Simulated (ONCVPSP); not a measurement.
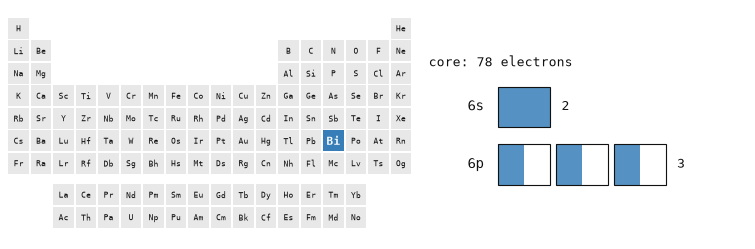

*Left, the place of bismuth in the periodic table; right, the valence shells of the reference configuration: a box for each of the 2l + 1 orbitals, shaded by the share of the shell that is filled, with the electron count at the right.*

**Pseudopotential generation for Bi**

System: bismuth (Bi, Z = 83), core [Xe] 4f14 5d10, reference valence 6s2 6p3, valence charge 5.
Method: ONCV potential, PBEsol, scalar-relativistic, made with ONCVPSP 4.0.1.

## The input
```
# ATOM AND REFERENCE CONFIGURATION
# atsym  z   nc   nv     iexc    psfile
  Bi 83.00   13    2  -116133      upf
#
#   n    l    f
    1    0    2.00
    2    0    2.00
    2    1    6.00
    3    0    2.00
    3    1    6.00
    3    2   10.00
    4    0    2.00
    4    1    6.00
    4    2   10.00
    4    3   14.00
    5    0    2.00
    5    1    6.00
    5    2   10.00
    6    0    2.00
    6    1    3.00
#
# PSEUDOPOTENTIAL AND OPTIMIZATION
# lmax
    2
#
#   l,   rc,      ep,       ncon, nbas, qcut
    0    1.90    0.00    4    7    3.20
    1    2.35    0.00    4    7    3.10
    2    1.95    0.20    5    9    4.70
#
# LOCAL POTENTIAL
# lloc, lpopt,  rc(5),   dvloc0
    4    5    1.75    4.00
#
# VANDERBILT-KLEINMAN-BYLANDER PROJECTORs
# l, nproj, debl
    0    2    2.10
    1    2    2.40
    2    3    1.10
#
# MODEL CORE CHARGE
# icmod, fcfact, rcfact
    3    3.25    1.20
#
# LOG DERIVATIVE ANALYSIS
# epsh1, epsh2, depsh
   -2.00    5.00    0.02
#
# OUTPUT GRID
# rlmax, drl
    6.00    0.01
#
# TEST CONFIGURATIONS
# ncnf
    4
# nvcnf
#   n    l    f
    2
    6    0    2.00
    6    1    2.00
#
    2
    6    0    2.00
    6    1    1.00
#
    2
    6    0    2.00
    6    1    0.00
#
    2
    6    0    1.00
    6    1    4.00
#
```

Hardware: 1 CPU thread, shared host.

Run as:
```bash
oncvpsp.x < Bi.dat > Bi.out
```

## The program's output (extracts)
```
ONCVPSP  (Optimized Norm-Conservinng Vanderbilt PSeudopotential)
scalar-relativistic version 4.0.1

#   n    l    f        energy (Ha)
    1    0    2.00    -3.3316169E+03
    2    0    2.00    -5.9860588E+02
    2    1    6.00    -5.1199663E+02
    3    0    2.00    -1.4448936E+02
    3    1    6.00    -1.1975415E+02
    3    2   10.00    -9.4935187E+01
    4    0    2.00    -3.3150641E+01
    4    1    6.00    -2.5047887E+01
    4    2   10.00    -1.5797426E+01
    4    3   14.00    -5.6091664E+00
    5    0    2.00    -5.7992959E+00
    5    1    6.00    -3.5214776E+00
    5    2   10.00    -9.9446103E-01
    6    0    2.00    -5.3415913E-01
    6    1    3.00    -1.6895582E-01

Reference configufation results
  iterations    22
  all-electron total energy (Ha)   -2.15250694D+04

Begin loop to  construct optimized pseudo wave functions
and semi-local pseudopoentials for all angular momenta

   Wellstate for l =  0  n =  8
     eigenvalue =   1.5658
     asymptotic potential =   2.0658
     half-point radius =  4.4514

Calculating optimized projector #   1

 for l=   0

    Fraction of norm inside rc  0.391259
    Optimizing pswf for qcut=   3.21 a_B^-1,  ecut=   5.15 Ha
    Residual kinetic energy error=  8.46D-03 Ha

    Energy error per electron        Cutoff
         Ha          eV             Ha
         0.01000     0.27211        5.05
         0.00100     0.02721       14.90
         0.00010     0.00272       29.16
         0.00001     0.00027       33.94

Calculating optimized projector #   2

 for l=   0

    Fraction of norm inside rc  0.097570
    Optimizing pswf for qcut=   3.21 a_B^-1,  ecut=   5.15 Ha
    Residual kinetic energy error=  2.26D-02 Ha

    Energy error per electron        Cutoff
         Ha          eV             Ha
         0.01000     0.27211        5.93
         0.00100     0.02721       23.12
         0.00010     0.00272       45.78
         0.00001     0.00027       53.71

   Wellstate for l =  1  n =  8
     eigenvalue =   2.2310
     asymptotic potential =   2.7310
     half-point radius =  4.2171

Calculating optimized projector #   1

 for l=   1

    Fraction of norm inside rc  0.304217
    Optimizing pswf for qcut=   3.10 a_B^-1,  ecut=   4.81 Ha
    Residual kinetic energy error=  2.00D-03 Ha

    Energy error per electron        Cutoff
         Ha          eV             Ha
         0.01000     0.27211        1.82
         0.00100     0.02721        5.93
         0.00010     0.00272       21.67
         0.00001     0.00027       26.24

Calculating optimized projector #   2

 for l=   1

    Fraction of norm inside rc  0.139522
    Optimizing pswf for qcut=   3.10 a_B^-1,  ecut=   4.81 Ha
    Residual kinetic energy error=  5.59D-02 Ha

    Energy error per electron        Cutoff
         Ha          eV             Ha
         0.01000     0.27211        6.75
         0.00100     0.02721       14.29
         0.00010     0.00272       25.61
         0.00001     0.00027       31.39

   Wellstate for l =  2  n =  6
     eigenvalue =   0.2000
     asymptotic potential =   0.7000
     half-point radius =  6.5868

   Wellstate for l =  2  n =  7
     eigenvalue =   1.3000
     asymptotic potential =   1.8000
     half-point radius =  4.5278

   Wellstate for l =  2  n =  8
     eigenvalue =   2.4000
     asymptotic potential =   2.9000
     half-point radius =  4.6320

Calculating optimized projector #   1

 for l=   2

    Fraction of norm inside rc  0.038207
    Optimizing pswf for qcut=   4.70 a_B^-1,  ecut=  11.06 Ha

optimize: ERROR ps0norm > uunorm, code will stop
```

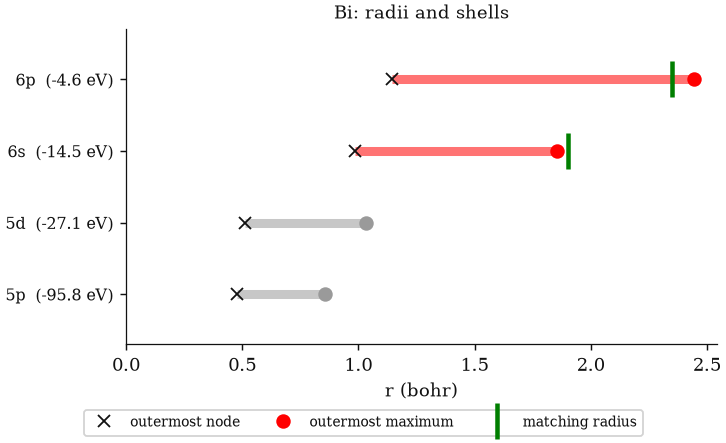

*Outer shells of the all-electron reference atom: each bar runs from the outermost node (or the nucleus) to the outermost maximum of u(r); the tick is the radius chosen for the pseudo-wave. Shells without a tick have no pseudo-wave of their own. Levels, nodes and maxima are from ld1.x, scalar-relativistic.*

- Radii against the shells: 6s: 1.90 bohr, outside the maximum; 6p: 2.35 bohr, between node and maximum.

## Outcome

- outcome: ended with an error
- wall time: 1 s

## What went wrong

The generator stopped with the message “optimize: ERROR ps0norm > uunorm, code will stop”. In words: the continuity conditions at rc already need more norm inside rc than the all-electron wave has, so norm conservation cannot be met. It was at work on the d channel when it stopped.
